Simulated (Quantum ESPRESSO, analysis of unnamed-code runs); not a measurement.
# Si (Fd-3m):Al_Si (−1), modes by finite differences (Quantum ESPRESSO)

Aim: the highest vibrational modes at Al_Si in Si (Fd-3m), charge −1, from forces under small displacements. Model: a cell of 64 host atoms with 1 Si taken out and 1 Al put in.

Main program and level: Quantum ESPRESSO 7.5; Quantum ESPRESSO plane-wave DFT, PBE, GBRV 1.5 PBE potentials; relaxation and finite-displacement force constants of a defect supercell.

### 1. Set-up

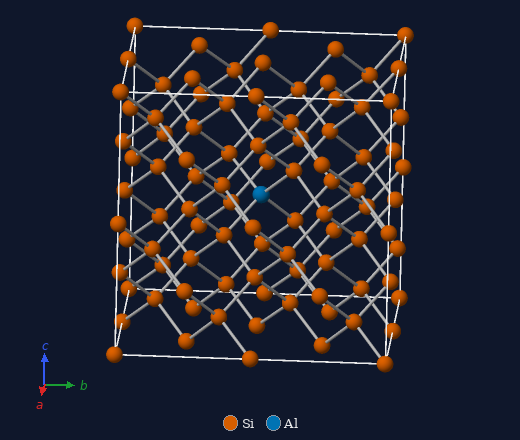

The cell as given, slightly off an axis (silicon orange, aluminium blue). Bonds to atoms that aren't drawn are left out. Some periodic images of atoms are drawn too.

The cell holds 64 atoms: 63 Si and 1 Al. Its edges and angles: a = 10.936 Å, b = 10.936 Å, c = 10.936 Å, α = 90.0°, β = 90.0°, γ = 90.0°. It derives from Si. Nearest the centre at fractional (0.500, 0.500, 0.500): Al57 at 0.04 Å, Si16 at 2.35 Å, Si23 at 2.36 Å, Si38 at 2.38 Å, Si61 at 2.40 Å, Si59 at 3.84 Å, Si50 at 3.84 Å, Si27 at 3.85 Å. The cell carries charge −1.

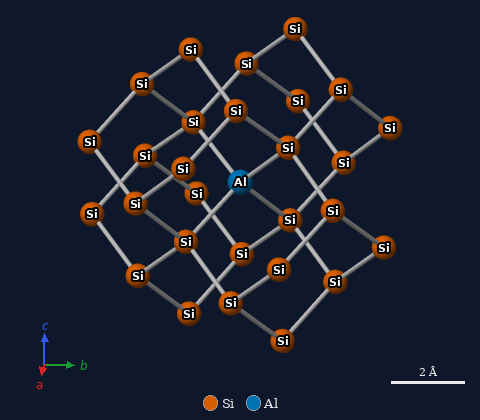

The atoms within 5 Å of the centre.

The host's cell was relaxed beforehand at this level; the supercell's shortest repeat is 10.9 Å, and it is sampled at the zone centre.

### 2. Relaxation

Harmonic modes want a structure without forces; the start is slightly displaced and has no symmetry.

Input file pw.in:

```
&CONTROL
  calculation = 'relax'
  prefix = 'pwscf'
  outdir = './tmp'
  pseudo_dir = './pseudo'
  tprnfor = .true.
  disk_io = 'low'
  nstep = 90
  forc_conv_thr = 0.00047
  etot_conv_thr = 0.0001
/
&SYSTEM
  ibrav = 0
  nat = 64
  ntyp = 2
  ecutwfc = 45
  ecutrho = 360
  nbnd = 136
  occupations = 'smearing'
  smearing = 'fd'
  degauss = 0.00073499
  tot_charge = -1
  nosym = .true.
/
&ELECTRONS
  conv_thr = 6d-08
  electron_maxstep = 100
  mixing_beta = 0.5
/
&IONS
  ion_dynamics = 'bfgs'
/
ATOMIC_SPECIES
Si    28.0850 si_pbe_v1.uspp.F.UPF
Al    26.9815 al_pbe_v1.uspp.F.UPF
CELL_PARAMETERS angstrom
  10.9364689377    0.0000000000    0.0000000000
   0.0000000000   10.9364689377    0.0000000000
   0.0000000000    0.0000000000   10.9364689377
ATOMIC_POSITIONS crystal
Si    -0.0010998954   -0.0018164350   -0.0003406423
Si     0.0005766650    0.2515581536    0.2501504687
Si     0.2492420122   -0.0010763717    0.2510269482
Si     0.2522421995    0.2503741182   -0.0016915816
Si     0.1236856838    0.1271945188    0.1252782650
Si     0.1226242768    0.3748852058    0.3734045683
Si     0.3741368950    0.1243306718    0.3740216494
Si     0.3757589906    0.3749134739    0.1241915609
Si     0.0005618420    0.0011381946    0.4977464984
Si    -0.0003521202    0.2486548482    0.7497625076
Si     0.2482314876    0.0000283781    0.7499480375
Si     0.2495825832    0.2485627082    0.4994566020
Si     0.1235031793    0.1231412528    0.6253083066
Si     0.1234784624    0.3766051288    0.8759828414
Si     0.3722598788    0.1253732405    0.8734889319
Si     0.3750453399    0.3750598438    0.6222727535
Si    -0.0003201525    0.4996491692    0.0013194394
Si    -0.0016204227    0.7510122672    0.2484926953
Si     0.2495456154    0.4988472424    0.2519870188
Si     0.2507793371    0.7533352618    0.0008804255
Si     0.1261589564    0.6261530452    0.1241679972
Si     0.1249039519    0.8768521365    0.3744561077
Si     0.3752589495    0.6249708908    0.3758355757
Si     0.3744995065    0.8747910269    0.1253324402
Si     0.0001413022    0.4988136398    0.5012286183
Si    -0.0017809421    0.7483526005    0.7482409883
Si     0.2513262584    0.4995054048    0.7486681674
Si     0.2484418809    0.7505776057    0.4985532250
Si     0.1232552711    0.6258421270    0.6233586461
Si     0.1245577574    0.8749907262    0.8743891968
Si     0.3749258070    0.6268362053    0.8742910498
Si     0.3732727874    0.8724807970    0.6247191514
Si     0.4995168591    0.0003635875   -0.0006367383
Si     0.4993435197    0.2490106737    0.2492871194
Si     0.7502197602   -0.0005216758    0.2501377618
Si     0.7526075883    0.2506571383   -0.0021616984
Si     0.6273776361    0.1254770420    0.1237087972
Si     0.6262440701    0.3750242157    0.3741561922
Si     0.8741311059    0.1236374508    0.3750659980
Si     0.8764659439    0.3745541722    0.1255771846
Si     0.5025725571   -0.0016658813    0.5003532068
Si     0.4995797040    0.2485471690    0.7485929912
Si     0.7499790355    0.0005950688    0.7492708938
Si     0.7500745998    0.2509905510    0.5004067509
Si     0.6261914314    0.1256328308    0.6256693280
Si     0.6275053343    0.3758547163    0.8751775772
Si     0.8759737290    0.1237393687    0.8745368183
Si     0.8760879483    0.3758651605    0.6271236677
Si     0.5000143644    0.4979943328    0.0026707618
Si     0.5014989657    0.7485478803    0.2518870218
Si     0.7500444423    0.4975120917    0.2494234603
Si     0.7493020089    0.7521819403   -0.0010863680
Si     0.6246521491    0.6246204065    0.1244802169
Si     0.6237462945    0.8753004904    0.3764768999
Si     0.8758558215    0.6237278813    0.3734229612
Si     0.8751631791    0.8740308844    0.1241356913
Al     0.4976962017    0.5026752121    0.5012571962
Si     0.4986642297    0.7512456629    0.7518412988
Si     0.7467225893    0.4992470905    0.7494678723
Si     0.7508891185    0.7498334031    0.4996839501
Si     0.6249199403    0.6275419435    0.6279625382
Si     0.6242801702    0.8737296028    0.8786929924
Si     0.8736562235    0.6242135460    0.8750501737
Si     0.8756628002    0.8764113818    0.6255362479
K_POINTS gamma
```

Command:

```
$ OMP_NUM_THREADS=1 mpirun -n 4 pw.x -in pw.in > pw.out
```

The program printed:

```text
[shortened: banners, details of potentials and solvers, and blank lines are left out]
     gamma-point specific algorithms are used
     bravais-lattice index     =            0
     lattice parameter (alat)  =      20.6669  a.u.
     unit-cell volume          =    8827.3017 (a.u.)^3
     number of atoms/cell      =           64
     number of atomic types    =            2
     number of electrons       =       256.00
     number of Kohn-Sham states=          136
     kinetic-energy cutoff     =      45.0000  Ry
     charge density cutoff     =     360.0000  Ry
     scf convergence threshold =      6.0E-08
     mixing beta               =       0.5000
     number of iterations used =            8  plain     mixing
     energy convergence thresh.=      1.0E-04
     force convergence thresh. =      4.7E-04
     Exchange-correlation= SLA  PW   PBE  PBE
                           (   1   4   3   4   0   0   0)
     nstep                     =           90
     crystal axes: (cart. coord. in units of alat)
               a(1) = (   1.000000   0.000000   0.000000 )
               a(2) = (   0.000000   1.000000   0.000000 )
               a(3) = (   0.000000   0.000000   1.000000 )
     PseudoPot. # 1 for Si read from file:
     si_pbe_v1.uspp.F.UPF
     Pseudo is Ultrasoft + core correction, Zval =  4.0
[...]
PseudoPot. # 2 for Al read from file:
     al_pbe_v1.uspp.F.UPF
     Pseudo is Ultrasoft + core correction, Zval =  3.0
[...]
atomic species   valence    mass     pseudopotential
     Si                4.00    28.08500     Si( 1.00)
     Al                3.00    26.98150     Al( 1.00)
     No symmetry found
     site n.     atom                  positions (alat units)
         1        Si     tau(   1) = (  -0.0010999  -0.0018164  -0.0003406  )
         2        Si     tau(   2) = (   0.0005767   0.2515582   0.2501505  )
         3        Si     tau(   3) = (   0.2492420  -0.0010764   0.2510269  )
         4        Si     tau(   4) = (   0.2522422   0.2503741  -0.0016916  )
[...]
number of k points=     1  Fermi-Dirac smearing, width (Ry)=  0.0007
                       cart. coord. in units 2pi/alat
        k(    1) = (   0.0000000   0.0000000   0.0000000), wk =   2.0000000
     Dense  grid:   509179 G-vectors     FFT dimensions: ( 125, 125, 125)
     Smooth grid:   180047 G-vectors     FFT dimensions: (  90,  90,  90)
     starting charge     254.9553, renormalised to     256.0000
     Self-consistent Calculation
     iteration #  1     ecut=    45.00 Ry     beta= 0.50
     total energy              =    -610.23693740 Ry
     estimated scf accuracy    <       1.99138646 Ry
     iteration #  2     ecut=    45.00 Ry     beta= 0.50
     total energy              =    -610.21465900 Ry
     estimated scf accuracy    <       0.43518239 Ry
     iteration #  3     ecut=    45.00 Ry     beta= 0.50
     total energy              =    -610.21747065 Ry
     estimated scf accuracy    <       0.34478844 Ry
[...]
estimated scf accuracy    <       0.00000022 Ry
[... 90 further cycles ...]
     iteration #  5     ecut=    45.00 Ry     beta= 0.50
     total energy              =    -610.30160994 Ry
     estimated scf accuracy    <       0.00000002 Ry
     iteration #  6     ecut=    45.00 Ry     beta= 0.50
     total energy              =    -610.30160994 Ry
     estimated scf accuracy    <          1.6E-09 Ry
     iteration #  7     ecut=    45.00 Ry     beta= 0.50
     End of self-consistent calculation
          k = 0.0000 0.0000 0.0000 ( 22513 PWs)   bands (ev):
    -5.8251  -4.8041  -4.8040  -4.7721  -4.7720  -4.7719  -4.6330  -3.8706
    -3.8703  -3.8475  -3.8470  -3.8466  -3.8350  -3.8346  -3.8345  -3.8002
    -3.7998  -3.7997  -3.7015  -3.5360  -3.5359  -3.5358  -3.0686  -1.7708
    -1.7703  -1.7700  -1.7698  -1.7693  -1.7692  -1.6344  -1.6343  -1.6340
[...]
the Fermi energy is     6.3963 ev
!    total energy              =    -610.30160994 Ry
     estimated scf accuracy    <          5.1E-10 Ry
     smearing contrib. (-TS)   =      -0.00000000 Ry
     internal energy E=F+TS    =    -610.30160994 Ry
     The total energy is F=E-TS. E is the sum of the following terms:
     one-electron contribution =     158.13893517 Ry
     hartree contribution      =      37.39308317 Ry
     xc contribution           =    -276.28126179 Ry
     ewald contribution        =    -529.55236649 Ry
     convergence has been achieved in   7 iterations
     Forces acting on atoms (cartesian axes, Ry/au):
     atom    1 type  1   force =    -0.00007275    0.00002279   -0.00006050
     atom    2 type  1   force =     0.00016681    0.00018356    0.00016318
     atom    3 type  1   force =    -0.00006664   -0.00006846    0.00018153
     atom    4 type  1   force =    -0.00004041   -0.00014139   -0.00013188
[...]
Total force =     0.002895     Total SCF correction =     0.000041
     Energy error            =      1.8E-05 Ry
     Gradient error          =      5.4E-04 Ry/Bohr
     number of scf cycles    =  13
     number of bfgs steps    =  12
     energy             old  =    -610.3015917868 Ry
     energy             new  =    -610.3016099435 Ry
     CASE: energy            _new < energy            _old
     new trust radius        =       0.0025247013 bohr
     new conv_thr            =       0.0000000006 Ry
ATOMIC_POSITIONS (crystal)
Si              -0.0001090329       -0.0001734570       -0.0000451489
Si               0.0000159914        0.2500021360        0.2499278464
Si               0.2501296459        0.0000426098        0.2499868172
Si               0.2499829073        0.2503250317       -0.0000620110
[...]
Self-consistent Calculation
     iteration #  1     ecut=    45.00 Ry     beta= 0.50
     total energy              =    -610.30162290 Ry
     estimated scf accuracy    <       0.00000421 Ry
     iteration #  2     ecut=    45.00 Ry     beta= 0.50
     total energy              =    -610.30162323 Ry
     estimated scf accuracy    <       0.00000152 Ry
     iteration #  3     ecut=    45.00 Ry     beta= 0.50
     total energy              =    -610.30162350 Ry
     estimated scf accuracy    <       0.00000048 Ry
[...]
estimated scf accuracy    <       0.00000014 Ry
     iteration #  5     ecut=    45.00 Ry     beta= 0.50
     total energy              =    -610.30162356 Ry
     estimated scf accuracy    <       0.00000001 Ry
     iteration #  6     ecut=    45.00 Ry     beta= 0.50
     total energy              =    -610.30162356 Ry
     estimated scf accuracy    <          1.3E-09 Ry
     iteration #  7     ecut=    45.00 Ry     beta= 0.50
     End of self-consistent calculation
          k = 0.0000 0.0000 0.0000 ( 22513 PWs)   bands (ev):
    -5.8249  -4.8037  -4.8032  -4.7724  -4.7719  -4.7717  -4.6339  -3.8699
    -3.8696  -3.8471  -3.8466  -3.8458  -3.8350  -3.8346  -3.8342  -3.8010
    -3.8002  -3.8000  -3.7022  -3.5364  -3.5360  -3.5357  -3.0691  -1.7707
    -1.7703  -1.7700  -1.7698  -1.7693  -1.7691  -1.6338  -1.6336  -1.6334
[...]
the Fermi energy is     6.3964 ev
!    total energy              =    -610.30162356 Ry
     estimated scf accuracy    <          2.6E-10 Ry
     smearing contrib. (-TS)   =      -0.00000000 Ry
     internal energy E=F+TS    =    -610.30162356 Ry
     The total energy is F=E-TS. E is the sum of the following terms:
     one-electron contribution =     158.14174467 Ry
     hartree contribution      =      37.39179411 Ry
     xc contribution           =    -276.28134324 Ry
     ewald contribution        =    -529.55381909 Ry
     convergence has been achieved in   7 iterations
     Forces acting on atoms (cartesian axes, Ry/au):
     atom    1 type  1   force =    -0.00009650   -0.00014144   -0.00003413
     atom    2 type  1   force =     0.00009502    0.00029627    0.00025261
     atom    3 type  1   force =    -0.00002404   -0.00000092    0.00016664
     atom    4 type  1   force =     0.00015902    0.00013123   -0.00015182
[...]
Total force =     0.002591     Total SCF correction =     0.000027
     Energy error            =      1.4E-05 Ry
     Gradient error          =      4.6E-04 Ry/Bohr
     bfgs converged in  14 scf cycles and  13 bfgs steps
     (criteria: energy <  1.0E-04 Ry, force <  4.7E-04 Ry/Bohr)
     End of BFGS Geometry Optimization
     Final energy             =    -610.3016235575 Ry
Begin final coordinates
ATOMIC_POSITIONS (crystal)
Si              -0.0001090329       -0.0001734570       -0.0000451489
Si               0.0000159914        0.2500021360        0.2499278464
Si               0.2501296459        0.0000426098        0.2499868172
Si               0.2499829073        0.2503250317       -0.0000620110
[...]
End final coordinates
   JOB DONE.
```

Run time: 8.7 min. Hardware: 4 MPI ranks of Arm Neoverse V2, shared host; peak memory 3.6 GiB.

The steps of the relaxation:

```tsv
step	energy less that of the first step (eV)
0	0.0000
1	-0.1851
2	-0.2838
3	-0.3093
4	-0.3155
5	-0.3219
6	-0.3254
7	-0.3267
8	-0.3281
9	-0.3290
10	-0.3294
11	-0.3297
12	-0.3299
13	-0.3301
```

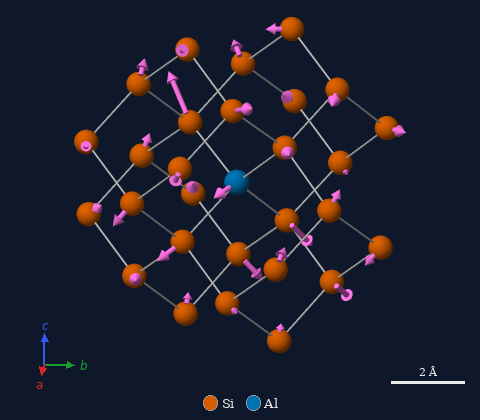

Displacements in the relaxation near the centre, exaggerated; the longest in the cell stands for 0.07 Å.

The atoms that moved most (Å):

```tsv
atom	dx	dy	dz	length
Si16	-0.030	-0.030	0.058	0.073
Si23	-0.038	0.031	-0.041	0.064
Si50	-0.037	0.023	-0.030	0.053
Si59	0.040	0.025	0.014	0.049
Si19	-0.006	0.028	-0.031	0.043
Si20	-0.004	-0.040	-0.013	0.042
Si62	0.000	0.025	-0.032	0.041
Si15	0.029	-0.013	0.022	0.039
```

From the first step to the last the energy fell by 0.330 eV, and the largest move was 0.07 Å (Si16).

### 3. Displaced atoms

Forces at +u and −u give one row of force constants by a central difference; the threshold is tighter, since small differences of forces are read.

5 atoms, those nearest to the centre (Si16, Si23, Si38, Al57 and Si61) are moved by ±0.015 Å along x, y and z, one at a time: 30 runs. The first:

Input file pw.in:

```
&CONTROL
  calculation = 'scf'
  prefix = 'pwscf'
  outdir = './tmp'
  pseudo_dir = './pseudo'
  tprnfor = .true.
  disk_io = 'low'
/
&SYSTEM
  ibrav = 0
  nat = 64
  ntyp = 2
  ecutwfc = 45
  ecutrho = 360
  nbnd = 136
  occupations = 'smearing'
  smearing = 'fd'
  degauss = 0.00073499
  tot_charge = -1
  nosym = .true.
/
&ELECTRONS
  conv_thr = 1d-09
  electron_maxstep = 100
  mixing_beta = 0.5
  startingpot = 'file'
  startingwfc = 'file'
/
ATOMIC_SPECIES
Si    28.0850 si_pbe_v1.uspp.F.UPF
Al    26.9815 al_pbe_v1.uspp.F.UPF
CELL_PARAMETERS angstrom
  10.9364689377    0.0000000000    0.0000000000
   0.0000000000   10.9364689377    0.0000000000
   0.0000000000    0.0000000000   10.9364689377
ATOMIC_POSITIONS crystal
Si    -0.0001090329   -0.0001734570   -0.0000451489
Si     0.0000159914    0.2500021360    0.2499278464
[... 13 atom lines left out ...]
Si     0.3736377471    0.3722761948    0.6276197834
[... 6 atom lines left out ...]
Si     0.3717760220    0.6277969786    0.3720901348
[... 14 atom lines left out ...]
Si     0.6274952857    0.3726251279    0.3724030390
[... 18 atom lines left out ...]
Al     0.4998823910    0.5005544244    0.5001197298
[... 1 atom line left out ...]
Si     0.7503723943    0.5015403857    0.7507556240
[... 1 atom line left out ...]
Si     0.6277014696    0.6280956420    0.6278981484
[... 2 atom lines left out ...]
Si     0.8757099680    0.8757226942    0.6244792206
K_POINTS gamma
```

The program printed:

```text
[shortened: banners, details of potentials and solvers, and blank lines are left out]
[banner, memory and clock lines left out]
     gamma-point specific algorithms are used
     bravais-lattice index     =            0
     lattice parameter (alat)  =      20.6669  a.u.
     unit-cell volume          =    8827.3017 (a.u.)^3
     number of atoms/cell      =           64
     number of atomic types    =            2
     number of electrons       =       256.00
     number of Kohn-Sham states=          136
     kinetic-energy cutoff     =      45.0000  Ry
     charge density cutoff     =     360.0000  Ry
     scf convergence threshold =      1.0E-09
     mixing beta               =       0.5000
     number of iterations used =            8  plain     mixing
     Exchange-correlation= SLA  PW   PBE  PBE
                           (   1   4   3   4   0   0   0)
     crystal axes: (cart. coord. in units of alat)
               a(1) = (   1.000000   0.000000   0.000000 )
[...]
The initial density is read from file :
     ./tmp/pwscf.save/charge-density
     Self-consistent Calculation
     iteration #  1     ecut=    45.00 Ry     beta= 0.50
     total energy              =    -610.30018069 Ry
     estimated scf accuracy    <       0.00356250 Ry
     iteration #  2     ecut=    45.00 Ry     beta= 0.50
[...]
total energy              =    -610.30151732 Ry
     estimated scf accuracy    <          2.9E-09 Ry
     iteration # 11     ecut=    45.00 Ry     beta= 0.50
[...]
k = 0.0000 0.0000 0.0000 ( 22513 PWs)   bands (ev):
    -5.8247  -4.8037  -4.8031  -4.7729  -4.7715  -4.7702  -4.6338  -3.8700
[...]
the Fermi energy is     6.3980 ev
!    total energy              =    -610.30151732 Ry
     estimated scf accuracy    <          3.4E-10 Ry
[...]
convergence has been achieved in  11 iterations
     Forces acting on atoms (cartesian axes, Ry/au):
     atom    1 type  1   force =    -0.00010752   -0.00011753   -0.00005844
[...]
Total force =     0.009323     Total SCF correction =     0.000035
```

The job ended after 45 s (4 MPI ranks; peak memory 2.8 GiB).

Force on Al57 when it is itself moved (eV/Å):

```tsv
move	Fx	Fy	Fz
−x	0.1605	-0.0069	-0.0020
+x	-0.1808	-0.0074	-0.0030
−y	-0.0100	0.1634	-0.0021
+y	-0.0104	-0.1777	-0.0029
−z	-0.0097	-0.0067	0.1681
+z	-0.0107	-0.0076	-0.1731
```

The 30 runs took 23 min together.

### 4. The modes

The force constants among the moved atoms are symmetrised, corrected on the diagonal by the sum over all atoms, weighted by the masses and diagonalised.

Frequencies (cm⁻¹): 183, 183, 183, 343, 343, 343, 356, 357, 357, 358, 358, 358, 446, 447, 447.

The highest, neighbours within 1.3 cm⁻¹ together:

```tsv
mode (cm⁻¹)	modes	mostly on	share
447	3	Al57 and 4 Si	1.00
357	6	4 Si atoms	1.00
343	3	4 Si atoms	1.00
```

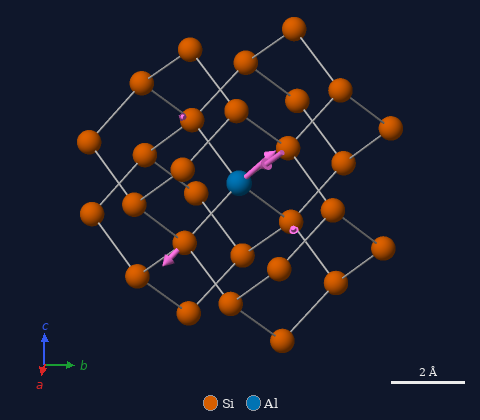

Displacements in the mode at 447 cm⁻¹; arrows are exaggerated.

### 5. Summary of results

| Property | Result |
| --- | --- |
| atoms displaced | 5 |
| highest modes | 447 (3 modes), 357 (6 modes), 343 (3 modes) cm⁻¹ |
| highest mode lies on | Al57 and 4 Si, share 1.00 |

In words: The highest mode lies at 447 cm⁻¹, with a share of 1.00 on Al57 and 4 Si. In the relaxed cell the nearest neighbours of Al57 are Si61 at 2.42 Å, Si38 at 2.42 Å and Si23 at 2.42 Å. The host's spectrum isn't part of this session; modes inside it are discrete here only because the other atoms are held. The runs told in this session's steps took 32 min of wall time together, on 4 MPI ranks. Limits: harmonic modes at zero temperature, one cell at the zone centre, and PBE's own bond lengths, which move frequencies by a few per cent; hydrogen in a bridge or a short hydrogen bond is strongly anharmonic, and modes on the outer displaced atoms depend on the cut.

[Logs are printed without paths, hosts, clocks, repeated set-up lines and the standing remarks that a program may print on its own settings, such as how far it seeks lower states.]

[Hosts, paths, dates, database ids (printed as entryN), source tags and the programs' standing remarks are cut or masked in the printed files.]
